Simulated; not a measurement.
# Dielectric response of CdF2 (110) films, part 3 of 4

How well do thin fluorite CdF2 (110) films screen a perpendicular field?

Plane-wave DFT, LDA, built-in PAW.

So far. Step 8 (Response with the atoms relaxed, 12 atoms, units 4): The induced dipole is that of a conductor 6.74 Å thick. Step 9 (Relaxing the slab, 18 atoms, units 6): The gap is 2.84 eV, with the valence edge 7.67 eV and the conduction edge 4.83 eV under the upper vacuum level.

## Step 10: Single point, 18 atoms, units 6, field 0.1 V/Å

Contents of input.yaml:

```yaml
crystal:
  lattice:
    - [3.81130555, 0.0, 0.0]
    - [0.0, 5.39, 0.0]
    - [0.0, 0.0, 27.5282638765]
  atoms:
    - { symbol: Cd, position: [0.5, 0.5, 0.3393801124] }
    - { symbol: F, position: [0.0, 0.7323951378, 0.3325638433] }
    - { symbol: F, position: [0.0, 0.2676048622, 0.3325638433] }
    - { symbol: Cd, position: [0.0, 0.0, 0.3966084531] }
    - { symbol: F, position: [0.5, 0.242693851, 0.4015956981] }
    - { symbol: F, position: [0.5, 0.757306149, 0.4015956981] }
    - { symbol: Cd, position: [0.5, 0.5, 0.468560017] }
    - { symbol: F, position: [0.0, 0.7475231689, 0.4658518195] }
    - { symbol: F, position: [0.0, 0.2524768311, 0.4658518195] }
    - { symbol: Cd, position: [0.0, 0.0, 0.5314395366] }
    - { symbol: F, position: [0.5, 0.2475232831, 0.5341477243] }
    - { symbol: F, position: [0.5, 0.7524767169, 0.5341477243] }
    - { symbol: Cd, position: [0.5, 0.5, 0.603391577] }
    - { symbol: F, position: [0.0, 0.7426942865, 0.5984041907] }
    - { symbol: F, position: [0.0, 0.2573057135, 0.5984041907] }
    - { symbol: Cd, position: [0.0, 0.0, 0.6606200254] }
    - { symbol: F, position: [0.5, 0.2323958767, 0.6674368635] }
    - { symbol: F, position: [0.5, 0.7676041233, 0.6674368635] }
kpoints:
  mp_grid: { grid: [8, 6, 1] }
hamiltonian:
  xc: lda
scf:
  occupations: { method: fixed }
  convergence: { dr2_threshold: 1.0e-10 }
efield:
  axis: 3
  dipole_correction: true
  ramp_position: 0.97
  ramp_width: 0.06
  amplitude: 0.1
output:
  write_potential: true
  write_density: true
  volumetric_format: npy
```

The run is started by

```console
$ dft run input.yaml --threads 4 --pin off --max-ram 8192MiB --backend cpu --events-out ev --progress --plain --runs-dir out
```

Numbers of over 12 decimals in the logs are rounded to 6 here.

The program printed:

```text
[...]
Crystal: 18 atoms, lattice volume = 565.511 Å³
Basis set: ecut = 420 eV, 11023 PW (Γ)
Bands: 123, of which v1, the nominal top of the filled ones, is band 102 counted from 1 (101 counted from 0)
Symmetry: 4 space group operations
k-points: 20 of 48
[...]
k-point 0: bands = [... 98 lower, -2.2415, -2.2192, -2.0610, -1.9684, 0.9085, 1.5012, 2.6510, 3.9998, ... 17 higher]
  k-point 1: bands = [... 98 lower, -2.2997, -2.2631, -2.0872, -2.0758, 1.2042, 1.7265, 2.8087, 4.0738, ... 17 higher]
  k-point 2: bands = [... 98 lower, -2.3985, -2.3217, -2.2938, -2.1040, 1.8576, 2.2451, 3.1722, 4.0646, ... 17 higher]
  k-point 19: bands = [... 98 lower, -2.3757, -2.3152, -2.1664, -2.0870, 3.9336, 4.2915, 5.1801, 5.2533, ... 17 higher]
[key lines of the parts left out:]
SCF converged after 13 iterations
Free energy (F): -58236.075886 eV
Fermi energy:    -1.758913 eV
Dipole field:    D = 0.027200 V/Å  (p = 0.085004 e·Å, saw-weighted, corrected)
```

Elapsed: 66 s, on 4 threads of Arm Neoverse V1, shared host; peak memory 2.4 GiB; 4.3 min of CPU time.

The dipole is 0.0850 e·Å, and the gap on the mesh 2.667 eV.

## Step 11: Atoms held, 18 atoms, units 6, field -0.1 V/Å

input.yaml, as its differences from that of step 10:

```diff
@@ -36,3 +36,3 @@
   ramp_width: 0.06
-  amplitude: 0.1
+  amplitude: -0.1
 output:
```

The program printed:

```text
[...]
Crystal: 18 atoms, lattice volume = 565.511 Å³
Basis set: ecut = 420 eV, 11023 PW (Γ)
Bands: 123, of which v1, the nominal top of the filled ones, is band 102 counted from 1 (101 counted from 0)
Symmetry: 4 space group operations
k-points: 20 of 48
[...]
k-point 0: bands = [... 98 lower, -2.2415, -2.2192, -2.0610, -1.9684, 0.9086, 1.5012, 2.6510, 3.9998, ... 17 higher]
  k-point 1: bands = [... 98 lower, -2.2998, -2.2631, -2.0872, -2.0758, 1.2042, 1.7265, 2.8087, 4.0738, ... 17 higher]
  k-point 2: bands = [... 98 lower, -2.3985, -2.3217, -2.2938, -2.1040, 1.8576, 2.2451, 3.1722, 4.0646, ... 17 higher]
  k-point 19: bands = [... 98 lower, -2.3757, -2.3152, -2.1664, -2.0870, 3.9337, 4.2915, 5.1801, 5.2533, ... 17 higher]
[key lines of the parts left out:]
SCF converged after 13 iterations
Free energy (F): -58236.075888 eV
Fermi energy:    -1.758926 eV
Dipole field:    D = -0.027204 V/Å  (p = -0.085018 e·Å, saw-weighted, corrected)
```

It took 66 s on 4 threads; peak memory 2.4 GiB; 4.3 min of CPU time.

The dipole is -0.0850 e·Å, and the gap on the mesh 2.667 eV.

## Step 12: Response with the atoms held, 18 atoms, units 6

This step: plane-wave DFT, LDA, built-in PAW; response to a field along the normal, atoms held.

Local field over the applied field, running mean. From the potentials at -0.1 and 0.1 V/Å; running mean over 1.906 Å, taken twice. The local field over applied field by z:

| z (Å) | local field over applied field |
| --- | --- |
| 5 | 0.999 |
| 6 | 0.992 |
| 7 | 0.928 |
| 8 | 0.712 |
| 9 | 0.447 |
| 10 | 0.333 |
| 11 | 0.335 |
| 12 | 0.344 |
| 13 | 0.339 |
| 14 | 0.337 |
| 15 | 0.342 |
| 16 | 0.342 |
| 17 | 0.329 |
| 18 | 0.364 |
| 19 | 0.562 |
| 20 | 0.833 |
| 21 | 0.973 |
| 22 | 0.998 |
| 23 | 1.000 |

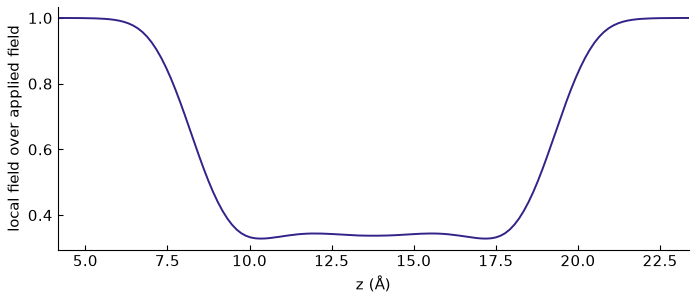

Local field over applied field against z.

The induced dipole is that of a conductor 7.49 Å thick.

## Step 13: Relaxation, 27 atoms, units 9

This step: plane-wave DFT, LDA, built-in PAW.

System of this step: CdF2 (110), 9 units. The cell holds 27 atoms: 9 Cd and 18 F. Cell: a = 3.811 Å, b = 5.390 Å, c = 33.245 Å, α = 90.0°, β = 90.0°, γ = 90.0°. It derives from CdF2 (fluorite CdF2). Vacuum lies along c.

The next thickness, treated alike, so that differences show the interior and the faces cancel.

Contents of input.yaml:

```yaml
crystal:
  lattice:
    - [3.81130555, 0.0, 0.0]
    - [0.0, 5.39, 0.0]
    - [0.0, 0.0, 33.2452222024]
  atoms:
    - { symbol: Cd, position: [0.5, 0.5, 0.2707155917] }
    - { symbol: F, position: [0.0, 0.75, 0.2707155917] }
    - { symbol: F, position: [0.0, 0.25, 0.2707155917] }
    - { symbol: Cd, position: [0.0, 0.0, 0.3280366938] }
    - { symbol: F, position: [0.5, 0.25, 0.3280366938] }
    - { symbol: F, position: [0.5, 0.75, 0.3280366938] }
    - { symbol: Cd, position: [0.5, 0.5, 0.3853577959] }
    - { symbol: F, position: [0.0, 0.75, 0.3853577959] }
    - { symbol: F, position: [0.0, 0.25, 0.3853577959] }
    - { symbol: Cd, position: [0.0, 0.0, 0.4426788979] }
    - { symbol: F, position: [0.5, 0.25, 0.4426788979] }
    - { symbol: F, position: [0.5, 0.75, 0.4426788979] }
    - { symbol: Cd, position: [0.5, 0.5, 0.5] }
    - { symbol: F, position: [0.0, 0.75, 0.5] }
    - { symbol: F, position: [0.0, 0.25, 0.5] }
    - { symbol: Cd, position: [0.0, 0.0, 0.5573211021] }
    - { symbol: F, position: [0.5, 0.25, 0.5573211021] }
    - { symbol: F, position: [0.5, 0.75, 0.5573211021] }
    - { symbol: Cd, position: [0.5, 0.5, 0.6146422041] }
    - { symbol: F, position: [0.0, 0.75, 0.6146422041] }
    - { symbol: F, position: [0.0, 0.25, 0.6146422041] }
    - { symbol: Cd, position: [0.0, 0.0, 0.6719633062] }
    - { symbol: F, position: [0.5, 0.25, 0.6719633062] }
    - { symbol: F, position: [0.5, 0.75, 0.6719633062] }
    - { symbol: Cd, position: [0.5, 0.5, 0.7292844083] }
    - { symbol: F, position: [0.0, 0.75, 0.7292844083] }
    - { symbol: F, position: [0.0, 0.25, 0.7292844083] }
kpoints:
  mp_grid: { grid: [8, 6, 1] }
hamiltonian:
  xc: lda
scf:
  occupations: { method: fixed }
  convergence: { dr2_threshold: 1.0e-09 }
efield:
  axis: 3
  dipole_correction: true
  ramp_position: 0.97
  ramp_width: 0.06
relax:
  f_tol: 0.003
  max_steps: 100
output:
  eigenvalues: true
  dos: { projected: true, e_range: [-7, 7] }
  write_potential: true
  write_density: true
  volumetric_format: npy
checkpoint:
  write: rel9.run
  compress: false
  write_wavefunctions: false
```

The program printed:

```text
[...]
Crystal: 27 atoms, lattice volume = 682.955 Å³
Basis set: ecut = 420 eV, 13309 PW (Γ)
Bands: 184, of which v1, the nominal top of the filled ones, is band 153 counted from 1 (152 counted from 0)
Symmetry: 4 space group operations
k-points: 20 of 48
[...]
- { symbol: Cd, position: [0.500000, 0.5, 0.609355] }
[...]
- { symbol: Cd, position: [0, 0, 0.668115] }
    - { symbol: F, position: [0.500000, 0.242581, 0.664362] }
    - { symbol: F, position: [0.500000, 0.757419, 0.664362] }
    - { symbol: Cd, position: [0.500000, 0.5, 0.715910] }
    - { symbol: F, position: [0, 0.732476, 0.721353] }
    - { symbol: F, position: [0, 0.267524, 0.721353] }
[key lines of the parts left out:]
SCF converged after 9 iterations
Free energy (F): -87355.086468 eV
Fermi energy:    -0.496389 eV
Dipole field:    D = -0.000000 V/Å  (p = -0.000000 e·Å, saw-weighted, corrected)
Work function:   Φ+ = 7.6505 eV   Φ− = 7.6505 eV
```

Run time: 11 min. Hardware: 4 threads; peak memory 3.4 GiB; 45 min of CPU time.

Relaxation path:

| step | energy less that of the first step (eV) | largest force component (eV/Å) |
| --- | --- | --- |
| 1 | 0.0000 | 1.4849 |
| 2 | -0.4676 | 0.2416 |
| 3 | -0.6312 | 0.1259 |
| 4 | -0.6501 | 0.0438 |
| 5 | -0.6456 | 0.1773 |
| 6 | -0.6508 | 0.0008 |

Relaxation step 5 was tried and not accepted.

The run keeps the 4 symmetry operations that it works with, so distortions that break them were not tested.

The atoms that moved most (Å):

| atom | dx | dy | dz | length |
| --- | --- | --- | --- | --- |
| Cd25 | 0.000 | 0.000 | -0.445 | 0.445 |
| Cd1 | 0.000 | 0.000 | 0.445 | 0.445 |
| F26 | 0.000 | -0.094 | -0.264 | 0.280 |
| F27 | 0.000 | 0.094 | -0.264 | 0.280 |
| F3 | 0.000 | 0.094 | 0.264 | 0.280 |
| F2 | 0.000 | -0.094 | 0.264 | 0.280 |
| F23 | 0.000 | -0.040 | -0.253 | 0.256 |
| F24 | 0.000 | 0.040 | -0.253 | 0.256 |

Running mean over 1.906 Å of the planar mean; the ramp of the sawtooth is left out. The electron's electrostatic potential energy less the highest filled level by z:

| z (Å) | electron's electrostatic potential energy less the highest filled level (eV) |
| --- | --- |
| 5.0 | 7.65 |
| 7.5 | 7.44 |
| 10.0 | -0.618 |
| 12.5 | 0.213 |
| 15.0 | 0.0971 |
| 17.5 | -0.109 |
| 20.0 | 0.105 |
| 22.5 | -0.525 |
| 25.0 | 4.97 |
| 27.5 | 7.65 |

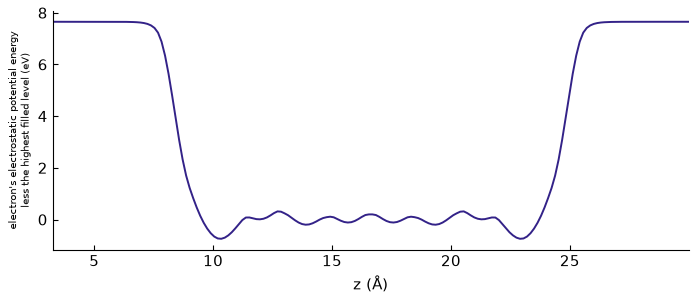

Electron's electrostatic potential energy less the highest filled level against z.

The relaxation took 6 steps and lowered the energy by 0.65 eV; the largest force on the free atoms ends at 8.0e-4 eV/Å.

The gap is 2.81 eV, with the valence edge 7.65 eV and the conduction edge 4.84 eV under the upper vacuum level.

## Step 14: Atoms held, 27 atoms, units 9, field 0.1 V/Å

Contents of input.yaml:

```yaml
crystal:
  lattice:
    - [3.81130555, 0.0, 0.0]
    - [0.0, 5.39, 0.0]
    - [0.0, 0.0, 33.2452222024]
  atoms:
    - { symbol: Cd, position: [0.5, 0.5, 0.2840899196] }
    - { symbol: F, position: [0.0, 0.7324760495, 0.2786465103] }
    - { symbol: F, position: [0.0, 0.2675239505, 0.2786465103] }
    - { symbol: Cd, position: [0.0, 0.0, 0.3318852994] }
    - { symbol: F, position: [0.5, 0.242580761, 0.3356384789] }
    - { symbol: F, position: [0.5, 0.757419239, 0.3356384789] }
    - { symbol: Cd, position: [0.5, 0.5, 0.3906445125] }
    - { symbol: F, position: [0.0, 0.7482779551, 0.3892161547] }
    - { symbol: F, position: [0.0, 0.2517220449, 0.3892161547] }
    - { symbol: Cd, position: [0.0, 0.0, 0.4444350966] }
    - { symbol: F, position: [0.5, 0.2470504053, 0.4450046722] }
    - { symbol: F, position: [0.5, 0.7529495947, 0.4450046722] }
    - { symbol: Cd, position: [0.5, 0.5, 0.5000000002] }
    - { symbol: F, position: [0.0, 0.7481240755, 0.5000000003] }
    - { symbol: F, position: [0.0, 0.2518759245, 0.5000000003] }
    - { symbol: Cd, position: [0.0, 0.0, 0.5555649041] }
    - { symbol: F, position: [0.5, 0.2470504064, 0.5549953284] }
    - { symbol: F, position: [0.5, 0.7529495936, 0.5549953284] }
    - { symbol: Cd, position: [0.5, 0.5, 0.6093554879] }
    - { symbol: F, position: [0.0, 0.7482779544, 0.6107838456] }
    - { symbol: F, position: [0.0, 0.2517220456, 0.6107838456] }
    - { symbol: Cd, position: [0.0, 0.0, 0.6681147006] }
    - { symbol: F, position: [0.5, 0.2425807616, 0.6643615201] }
    - { symbol: F, position: [0.5, 0.7574192384, 0.6643615201] }
    - { symbol: Cd, position: [0.5, 0.5, 0.7159100802] }
    - { symbol: F, position: [0.0, 0.7324760483, 0.721353489] }
    - { symbol: F, position: [0.0, 0.2675239517, 0.721353489] }
kpoints:
  mp_grid: { grid: [8, 6, 1] }
hamiltonian:
  xc: lda
scf:
  occupations: { method: fixed }
  convergence: { dr2_threshold: 1.0e-10 }
efield:
  axis: 3
  dipole_correction: true
  ramp_position: 0.97
  ramp_width: 0.06
  amplitude: 0.1
output:
  write_potential: true
  write_density: true
  volumetric_format: npy
```

The program printed:

```text
[...]
Crystal: 27 atoms, lattice volume = 682.955 Å³
Basis set: ecut = 420 eV, 13309 PW (Γ)
Bands: 184, of which v1, the nominal top of the filled ones, is band 153 counted from 1 (152 counted from 0)
Symmetry: 4 space group operations
k-points: 20 of 48
[...]
k-point 0: bands = [... 149 lower, -0.7599, -0.7361, -0.5593, -0.4688, 2.2325, 2.6685, 3.3029, 4.1944, ... 27 higher]
  k-point 1: bands = [... 149 lower, -0.7984, -0.7579, -0.5900, -0.5744, 2.5334, 2.9501, 3.5260, 4.3670, ... 27 higher]
  k-point 2: bands = [... 149 lower, -0.8791, -0.8160, -0.8000, -0.6032, 3.1791, 3.6124, 4.0648, 4.7707, ... 27 higher]
  k-point 19: bands = [... 149 lower, -0.8587, -0.7655, -0.6706, -0.5805, 5.2279, 5.7738, 6.4687, 6.5327, ... 27 higher]
[key lines of the parts left out:]
SCF converged after 13 iterations
Free energy (F): -87355.092780 eV
Fermi energy:    -0.258929 eV
Dipole field:    D = 0.033449 V/Å  (p = 0.126246 e·Å, saw-weighted, corrected)
```

Wall time 2.5 min (4 threads); peak memory 4 GiB.

The dipole is 0.126 e·Å, and the gap on the mesh 2.491 eV.

## Step 15: Single point, 27 atoms, units 9, field -0.1 V/Å

input.yaml, as its differences from that of step 14:

```diff
@@ -45,3 +45,3 @@
   ramp_width: 0.06
-  amplitude: 0.1
+  amplitude: -0.1
 output:
```

The program printed:

```text
[...]
Crystal: 27 atoms, lattice volume = 682.955 Å³
Basis set: ecut = 420 eV, 13309 PW (Γ)
Bands: 184, of which v1, the nominal top of the filled ones, is band 153 counted from 1 (152 counted from 0)
Symmetry: 4 space group operations
k-points: 20 of 48
[...]
k-point 0: bands = [... 149 lower, -0.7599, -0.7361, -0.5593, -0.4688, 2.2325, 2.6685, 3.3029, 4.1944, ... 27 higher]
  k-point 1: bands = [... 149 lower, -0.7984, -0.7579, -0.5900, -0.5744, 2.5334, 2.9501, 3.5260, 4.3670, ... 27 higher]
  k-point 2: bands = [... 149 lower, -0.8791, -0.8160, -0.8000, -0.6032, 3.1791, 3.6124, 4.0648, 4.7707, ... 27 higher]
  k-point 19: bands = [... 149 lower, -0.8587, -0.7655, -0.6706, -0.5805, 5.2279, 5.7738, 6.4687, 6.5327, ... 27 higher]
[key lines of the parts left out:]
SCF converged after 13 iterations
Free energy (F): -87355.092780 eV
Fermi energy:    -0.258929 eV
Dipole field:    D = -0.033449 V/Å  (p = -0.126246 e·Å, saw-weighted, corrected)
```

Elapsed: 2.5 min, on 4 threads; peak memory 3.9 GiB; 10 min of CPU time.

The dipole is -0.126 e·Å, and the gap on the mesh 2.491 eV.

## Step 16: Response with the atoms held, 27 atoms, units 9

This step: plane-wave DFT, LDA, built-in PAW; response to a field along the normal, atoms held.

Local field over the applied field, running mean. From the potentials at -0.1 and 0.1 V/Å; running mean over 1.906 Å, taken twice. Table of local field over applied field by z:

| z (Å) | local field over applied field |
| --- | --- |
| 6 | 0.994 |
| 8 | 0.741 |
| 10 | 0.337 |
| 12 | 0.343 |
| 14 | 0.339 |
| 16 | 0.341 |
| 18 | 0.341 |
| 20 | 0.339 |
| 22 | 0.337 |
| 24 | 0.420 |
| 26 | 0.908 |
| 28 | 0.999 |

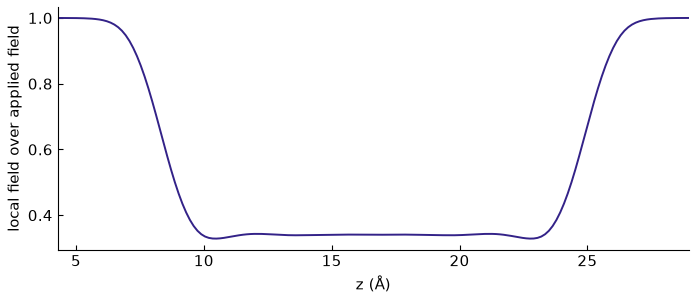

Local field over applied field, plotted against z.

The induced dipole is that of a conductor 11.12 Å thick.

## Step 17: Relaxing in the field, 27 atoms, units 9, field 0.05 V/Å

This step: plane-wave DFT, LDA, built-in PAW.

The same pair of relaxations in the field for this thickness.

input.yaml, as its differences from that of step 15:

```diff
@@ -45,3 +45,6 @@
   ramp_width: 0.06
-  amplitude: -0.1
+  amplitude: 0.05
+relax:
+  f_tol: 0.0006
+  max_steps: 70
 output:
```

The program printed:

```text
[...]
Crystal: 27 atoms, lattice volume = 682.955 Å³
Basis set: ecut = 420 eV, 13309 PW (Γ)
Bands: 184, of which v1, the nominal top of the filled ones, is band 153 counted from 1 (152 counted from 0)
Symmetry: 4 space group operations
k-points: 20 of 48
[...]
- { symbol: Cd, position: [0, 0, 0.555628] }
[...]
- { symbol: Cd, position: [0.500000, 0.5, 0.609434] }
[...]
- { symbol: Cd, position: [0, 0, 0.668193] }
    - { symbol: F, position: [0.500000, 0.242636, 0.664376] }
    - { symbol: F, position: [0.500000, 0.757364, 0.664376] }
    - { symbol: Cd, position: [0.500000, 0.5, 0.716008] }
    - { symbol: F, position: [0, 0.732414, 0.721332] }
    - { symbol: F, position: [0, 0.267586, 0.721332] }
[key lines of the parts left out:]
SCF converged after 5 iterations
Free energy (F): -87355.088567 eV
Fermi energy:    -0.454017 eV
Dipole field:    D = 0.022212 V/Å  (p = 0.083832 e·Å, saw-weighted, corrected)
```

It took 5.4 min on 4 threads; peak memory 3.1 GiB.

Hardly anything moved in the relaxation; the energy changed by under 0.2 meV an atom.

The relaxation took 4 steps and lowered the energy by 5.2e-4 eV; the largest force on the free atoms ends at 3.8e-4 eV/Å.

The dipole is 0.0838 e·Å, and the gap on the mesh 2.766 eV.

## Step 18: Field on, atoms free, 27 atoms, units 9, field -0.05 V/Å

The opposite sign, again from the field-free geometry; the difference of the two cancels what relaxes without a field.

input.yaml, as its differences from that of step 17:

```diff
@@ -45,3 +45,3 @@
   ramp_width: 0.06
-  amplitude: 0.05
+  amplitude: -0.05
 relax:
```

The program printed:

```text
[...]
Crystal: 27 atoms, lattice volume = 682.955 Å³
Basis set: ecut = 420 eV, 13309 PW (Γ)
Bands: 184, of which v1, the nominal top of the filled ones, is band 153 counted from 1 (152 counted from 0)
Symmetry: 4 space group operations
k-points: 20 of 48
[...]
- { symbol: Cd, position: [0, 0.0, 0.555522] }
[...]
- { symbol: Cd, position: [0.500000, 0.5, 0.609318] }
[...]
- { symbol: Cd, position: [0, 0.0, 0.668092] }
    - { symbol: F, position: [0.500000, 0.242531, 0.664401] }
    - { symbol: F, position: [0.500000, 0.757469, 0.664401] }
    - { symbol: Cd, position: [0.500000, 0.5, 0.715870] }
    - { symbol: F, position: [0, 0.732548, 0.721441] }
    - { symbol: F, position: [0, 0.267452, 0.721441] }
[key lines of the parts left out:]
SCF converged after 5 iterations
Free energy (F): -87355.088567 eV
Fermi energy:    -0.454017 eV
Dipole field:    D = -0.022212 V/Å  (p = -0.083832 e·Å, saw-weighted, corrected)
```

Run time: 5.4 min. Hardware: 4 threads; peak memory 3.1 GiB; 22 min of CPU time.

No atom moved by 0.005 Å in the relaxation.

The relaxation took 4 steps and lowered the energy by 5.2e-4 eV; the largest force on the free atoms ends at 3.8e-4 eV/Å.

The dipole is -0.0838 e·Å, and the gap on the mesh 2.766 eV.

## Step 19: Response with the atoms relaxed, 27 atoms, units 9

This step: plane-wave DFT, LDA, built-in PAW; response to a field along the normal, atoms relaxed.

Numbers from this step:

* equivalent conductor thickness p/(ε₀AE): 14.77 Å
* inner field over outer field: 0.1350
* local ε in the middle: 7.408

Local field over the applied field, running mean. From the potentials at -0.05 and 0.05 V/Å; running mean over 1.906 Å, taken twice. Table of local field over applied field by z:

| z (Å) | local field over applied field |
| --- | --- |
| 5 | 1.000 |
| 6 | 0.995 |
| 7 | 0.919 |
| 8 | 0.685 |
| 9 | 0.318 |
| 10 | 0.0391 |
| 11 | 0.0693 |
| 12 | 0.175 |
| 13 | 0.146 |
| 14 | 0.116 |
| 15 | 0.128 |
| 16 | 0.133 |
| 17 | 0.135 |
| 18 | 0.134 |
| 19 | 0.119 |
| 20 | 0.132 |
| 21 | 0.164 |
| 22 | 0.0935 |
| 23 | 0.0393 |
| 24 | 0.248 |
| 25 | 0.589 |
| 26 | 0.868 |
| 27 | 0.990 |
| 28 | 0.999 |

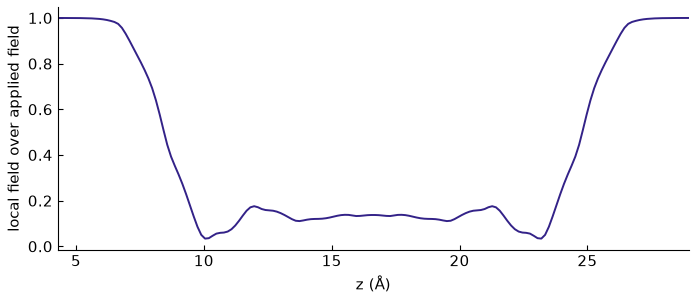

Local field over applied field against z.

The induced dipole is that of a conductor 14.77 Å thick.

[end of part 3 of 4]

[Logs are printed without paths, hosts, clocks, repeated set-up lines and the standing remarks that a program may print on its own settings, such as how far it seeks lower states.]

[Hosts, paths, dates, database ids (printed as entryN), source tags and the programs' standing remarks are cut or masked in the printed files.]

[Maps of the electrostatic potential energy from the program leave out the sawtooth potential of an applied field or a dipole correction, so their vacuum need not be flat; planar profiles and work functions include it.]
